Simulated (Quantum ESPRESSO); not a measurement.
# CdH₂: zone-centre modes as displacements

CdH₂ (space group P3̄m1, No. 164). The arrows show how the atoms move in one of the vibrations at the zone centre; half a period later all arrows turn round. Modes computed with PBE in Quantum ESPRESSO (a plane-wave cutoff of 816 eV and 9 × 9 × 4 k-points), at the computed lattice constants.

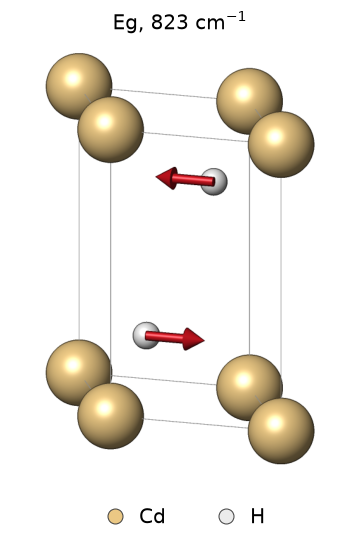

The Eg mode at 823 cm⁻¹ is twofold, so the motion can also point elsewhere; in it the Cd atom stays at rest and the H atoms move. It absorbs no infrared light.

This is a hypothetical crystal: its structure was drawn up for calculations, not measured. Its layers are held together partly by dispersion forces, which PBE leaves out, so spacings and soft modes between them are uncertain.

Wall times in the study that this comes from, which may hold more runs than are used here (PBE, CdH2, 3 atoms, k-mesh 9×9×4, cutoff 60 Ry), on shared hosts:

| program | run | hardware | wall time |
| --- | --- | --- | --- |
| Quantum ESPRESSO's pw.x | SCF | 4 MPI ranks of Arm Neoverse V1 | 6.5 s |
| Quantum ESPRESSO's ph.x | phonons by linear response | 4 MPI ranks of Arm Neoverse V1 | 2.5 min |
| Quantum ESPRESSO's dynmat.x | zone-centre modes, IR and Raman | 1 thread of Arm Neoverse V1 | 0.46 s |

Each time is that of one step. Some steps read the files of earlier runs, which need not all be listed here.

[This study's Quantum ESPRESSO runs used version 7.5.]
